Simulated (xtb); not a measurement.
**Geometry relaxation, with input and output: C2H6Cl2GaN (part 1 of 3)**

- system: C2H6Cl2GaN (GaCl2(NMe2)), SMILES C[N](C)[Ga]([Cl])[Cl]
- method: GFN2-xTB (xtb 6.7.1)

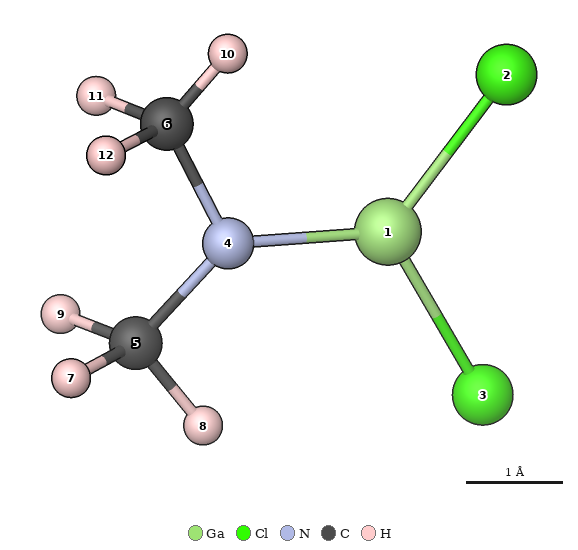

**Figure 1.** The structure as given in the input (ball-and-stick view, seen at a tilt; atoms are numbered from 1 in the order of the input). Sticks mark near contacts. Bond lengths as drawn: Cl–Ga 2.11 to 2.17 Å, C–H 1.00 to 1.18 Å, C–N 1.46 to 1.50 Å and Ga–N 1.81 Å.

Input (input.xyz)
```
12

Ga     0.89898000     1.52342000    -0.07520000
Cl     2.60435000     1.72780000    -1.29658000
Cl     0.22553000     3.32863000     0.92435000
N     -0.14422000     0.05384000    -0.20162000
C     -1.23121000    -0.20442000     0.80158000
C      0.47604000    -1.16212000    -0.72607000
H     -2.13546000    -0.72593000     0.27893000
H     -1.51162000     0.87386000     1.18775000
H     -1.01721000    -0.92235000     1.67607000
H      1.25703000    -1.00540000    -1.33592000
H      0.69248000    -1.83666000     0.11554000
H     -0.40340000    -1.67449000    -1.32639000
```

File input.inp
```
$chrg 0
$spin 0
$end
```

Run on 1 thread of Intel Xeon @ 2.50GHz (Skylake/Cascade Lake), 189 GiB of memory available, shared host.

Launched with:
```bash
xtb --input input.inp --opt tight --gfn2 --parallel 1 -- input.xyz > out.txt
```

Log
```
* xtb version 6.7.1
   ID    Z sym.   atoms
    1   31 Ga     1
    2   17 Cl     2, 3
    3    7 N      4
    4    6 C      5, 6
    5    1 H      7-12

           -------------------------------------------------
          |                Calculation Setup                |
           -------------------------------------------------

          program call               : xtb --input input.inp --opt tight --gfn2 --parallel 1 -- input.xyz
          coordinate file            : input.xyz
          omp threads                :                     1

           -------------------------------------------------
          |                 G F N 2 - x T B                 |
           -------------------------------------------------

      * Hamiltonian:
        H0-scaling (s, p, d)           1.850000    2.230000    2.230000
        zeta-weighting                 0.500000
      * Dispersion:
        s8                             2.700000
        a1                             0.520000
        a2                             5.000000
        s9                             5.000000
      * Repulsion:
        kExp                           1.500000    1.000000
        rExp                           1.000000
      * Coulomb:
        alpha                          2.000000
        third order                    shell-resolved
        anisotropic                    true
        a3                             3.000000
        a5                             4.000000
        cn-shift                       1.200000
        cn-exp                         4.000000
        max-rad                        5.000000

          ...................................................
          :                      SETUP                      :
          :.................................................:
          :  # basis functions                  48          :
          :  # atomic orbitals                  45          :
          :  # shells                           21          :
          :  # electrons                        36          :
          :  max. iterations                   250          :
          :  Hamiltonian                  GFN2-xTB          :
          :  restarted?                      false          :
          :  GBSA solvation                  false          :
          :  PC potential                    false          :
          :  electronic temp.          300.0000000     K    :
          :  accuracy                    1.0000000          :
          :  -> integral cutoff          0.2500000E+02      :
          :  -> integral neglect         0.1000000E-07      :
          :  -> SCF convergence          0.1000000E-05 Eh   :
          :  -> wf. convergence          0.1000000E-03 e    :
          :  Broyden damping             0.4000000          :
          :  net charge                          0          :
          :  unpaired electrons                  0          :
          ...................................................

 iter      E             dE          RMSdq      gap      omega  full diag
   1    -20.7285424 -0.207285E+02  0.907E+00    2.47       0.0  T
   2    -20.7736345 -0.450920E-01  0.642E+00    3.06       1.0  T
   3    -20.7754511 -0.181665E-02  0.290E+00    2.28       1.0  T
   4    -20.7814088 -0.595767E-02  0.839E-01    2.46       1.0  T
   5    -20.7814292 -0.204093E-04  0.590E-01    2.38       1.0  T
   6    -20.7815730 -0.143768E-03  0.647E-02    2.47       1.0  T
   7    -20.7815848 -0.118446E-04  0.306E-02    2.47       1.0  T
   8    -20.7815862 -0.138309E-05  0.161E-02    2.46       1.8  T
   9    -20.7815867 -0.564944E-06  0.112E-02    2.46       2.6  T
  10    -20.7815871 -0.329577E-06  0.771E-03    2.46       3.7  T
  11    -20.7815871 -0.679412E-07  0.155E-03    2.46      18.6  T
  12    -20.7815871 -0.358365E-08  0.895E-04    2.46      32.2  T
  13    -20.7815871 -0.141154E-08  0.794E-04    2.46      36.4  T

   *** convergence criteria satisfied after 13 iterations ***

         #    Occupation            Energy/Eh            Energy/eV
      -------------------------------------------------------------
         1        2.0000           -1.0676066             -29.0511
       ...           ...                  ...                  ...
        12        2.0000           -0.4567850             -12.4298
        13        2.0000           -0.4545487             -12.3689
        14        2.0000           -0.4529816             -12.3263
        15        2.0000           -0.4470051             -12.1636
        16        2.0000           -0.4444238             -12.0934
        17        2.0000           -0.4372732             -11.8988
        18        2.0000           -0.3785973             -10.3022 (HOMO)
        19                         -0.2881809              -7.8418 (LUMO)
        20                         -0.1295367              -3.5249
        21                         -0.0376567              -1.0247
        22                         -0.0272236              -0.7408
        23                          0.0014354               0.0391
       ...                                ...                  ...
        45                          1.8132675              49.3415
      -------------------------------------------------------------
                  HL-Gap            0.0904165 Eh            2.4604 eV
             Fermi-level           -0.3333891 Eh           -9.0720 eV

 SCC (total)                   0 d,  0 h,  0 min,  0.026 sec
 SCC setup                      ...        0 min,  0.000 sec (  1.010%)
 Dispersion                     ...        0 min,  0.000 sec (  0.381%)
 classical contributions        ...        0 min,  0.000 sec (  0.136%)
 integral evaluation            ...        0 min,  0.003 sec ( 12.774%)
 iterations                     ...        0 min,  0.014 sec ( 55.014%)
 molecular gradient             ...        0 min,  0.008 sec ( 29.540%)
 printout                       ...        0 min,  0.000 sec (  1.040%)

         :::::::::::::::::::::::::::::::::::::::::::::::::::::
         ::                     SUMMARY                     ::
         :::::::::::::::::::::::::::::::::::::::::::::::::::::
         :: total energy             -20.665054927330 Eh    ::
         :: gradient norm              0.155997874624 Eh/a0 ::
         :: HOMO-LUMO gap              2.460357297382 eV    ::
         ::.................................................::
         :: SCC energy               -20.781559182865 Eh    ::
         :: -> isotropic ES            0.020847128891 Eh    ::
         :: -> anisotropic ES          0.001427302233 Eh    ::
         :: -> anisotropic XC          0.008714712717 Eh    ::
         :: -> dispersion             -0.009095384035 Eh    ::
         :: repulsion energy           0.116504255535 Eh    ::
         :: add. restraining           0.000000000000 Eh    ::
         :: total charge               0.000000000000 e     ::
         :::::::::::::::::::::::::::::::::::::::::::::::::::::

      -----------------------------------------------------------
     |                   =====================                   |
     |                        A N C O P T                        |
     |                   =====================                   |
     |               Approximate Normal Coordinate               |
     |                Rational Function Optimizer                |
      -----------------------------------------------------------
      -----------------------------------------------------------
     |                   =====================                   |
     |                        A N C O P T                        |
     |                   =====================                   |
     |               Approximate Normal Coordinate               |
     |                Rational Function Optimizer                |
      -----------------------------------------------------------

          ...................................................
          :                      SETUP                      :
          :.................................................:
          :   optimization level             tight          :
          :   max. optcycles                   200          :
          :   ANC micro-cycles                  20          :
          :   degrees of freedom                30          :
          :.................................................:
          :   RF solver                   davidson          :
          :   write xtbopt.log                true          :
          :   linear?                        false          :
          :   energy convergence         0.1000000E-05 Eh   :
          :   grad. convergence          0.8000000E-03 Eh/α :
          :   maxmium RF displ.          1.0000000          :
          :   Hlow (freq-cutoff)         0.1000000E-01      :
          :   Hmax (freq-cutoff)         5.0000000          :
          :   S6 in model hess.         20.0000000          :
          ...................................................

generating ANC from exact Hessian ...
Using Lindh-Hessian (1995)
 Shifting diagonal of input Hessian by    1.0211830810302847E-002
 Lowest  eigenvalues of input Hessian
    0.010000    0.000000    0.000000    0.000000    0.000000    0.000000
    0.000000    0.011197    0.013804    0.014972    0.015382    0.018776
    0.024303    0.028287    0.030149    0.052390    0.055305    0.068024
 Highest eigenvalues
    0.836119    0.879795    0.957721    1.195321    1.288379    1.466007

........................................................................
.............................. CYCLE    1 ..............................
........................................................................

 iter      E             dE          RMSdq      gap      omega  full diag
   1    -20.7815872 -0.207816E+02  0.529E-04    2.46       0.0  T
   2    -20.7815872 -0.787271E-09  0.430E-04    2.46      67.1  T
   3    -20.7815872 -0.117879E-09  0.310E-04    2.46      93.2  T
     SCC iter.                  ...        0 min,  0.004 sec
     gradient                   ...        0 min,  0.007 sec
 * total energy  :   -20.6650549 Eh     change       -0.3730936E-08 Eh
   gradient norm :     0.1559963 Eh/α   predicted     0.0000000E+00 (-100.00%)
   displ. norm   :     0.3229731 α      lambda       -0.3386984E-01
   maximum displ.:     0.1570260 α      in ANC's #10, #19, #22, ...

........................................................................
.............................. CYCLE    2 ..............................
........................................................................

 iter      E             dE          RMSdq      gap      omega  full diag
   1    -20.8114007 -0.208114E+02  0.850E-01    2.51       0.0  T
   2    -20.8118971 -0.496471E-03  0.525E-01    2.36       1.0  T
   3    -20.8119479 -0.507634E-04  0.256E-01    2.43       1.0  T
   4    -20.8120019 -0.540489E-04  0.713E-02    2.39       1.0  T
   5    -20.8120038 -0.181088E-05  0.412E-02    2.39       1.0  T
   6    -20.8120045 -0.773243E-06  0.182E-02    2.39       1.6  T
   7    -20.8120049 -0.350936E-06  0.907E-03    2.39       3.2  T
   8    -20.8120051 -0.188762E-06  0.445E-03    2.39       6.5  T
   9    -20.8120051 -0.593877E-07  0.206E-03    2.39      14.0  T
  10    -20.8120051 -0.478654E-08  0.665E-04    2.39      43.4  T
  11    -20.8120051 -0.118792E-08  0.379E-04    2.39      76.3  T
     SCC iter.                  ...        0 min,  0.012 sec
     gradient                   ...        0 min,  0.008 sec
 * total energy  :   -20.6874957 Eh     change       -0.2244079E-01 Eh
   gradient norm :     0.0516297 Eh/α   predicted    -0.1870143E-01 ( -16.66%)
   displ. norm   :     0.1809030 α      lambda       -0.6058208E-02
   maximum displ.:     0.0786682 α      in ANC's #19, #22, #8, ...

........................................................................
.............................. CYCLE    3 ..............................
........................................................................

 iter      E             dE          RMSdq      gap      omega  full diag
   1    -20.8263305 -0.208263E+02  0.371E-01    2.36       0.0  T
   2    -20.8264602 -0.129683E-03  0.211E-01    2.28       1.0  T
   3    -20.8264792 -0.190131E-04  0.121E-01    2.31       1.0  T
   4    -20.8264871 -0.790915E-05  0.386E-02    2.30       1.0  T
   5    -20.8264874 -0.240838E-06  0.272E-02    2.30       1.1  T
   6    -20.8264877 -0.370390E-06  0.591E-03    2.30       4.9  T
   7    -20.8264878 -0.548834E-07  0.413E-03    2.30       7.0  T
   8    -20.8264878 -0.479066E-07  0.195E-03    2.30      14.8  T
   9    -20.8264878 -0.103183E-07  0.801E-04    2.30      36.1  T
  10    -20.8264878 -0.838185E-09  0.278E-04    2.30     103.8  T
     SCC iter.                  ...        0 min,  0.011 sec
     gradient                   ...        0 min,  0.007 sec
 * total energy  :   -20.6903224 Eh     change       -0.2826666E-02 Eh
   gradient norm :     0.0106025 Eh/α   predicted    -0.3128235E-02 (  10.67%)
   displ. norm   :     0.0606405 α      lambda       -0.3172689E-03
   maximum displ.:     0.0352839 α      in ANC's #2, #10, #3, ...
```

Run time: the xtb run behind this (12 atoms in its input) took 0.29 s on one thread of Intel Xeon at 2.5 GHz (Skylake/Cascade Lake). The machine was shared with other jobs, which can slow a run.
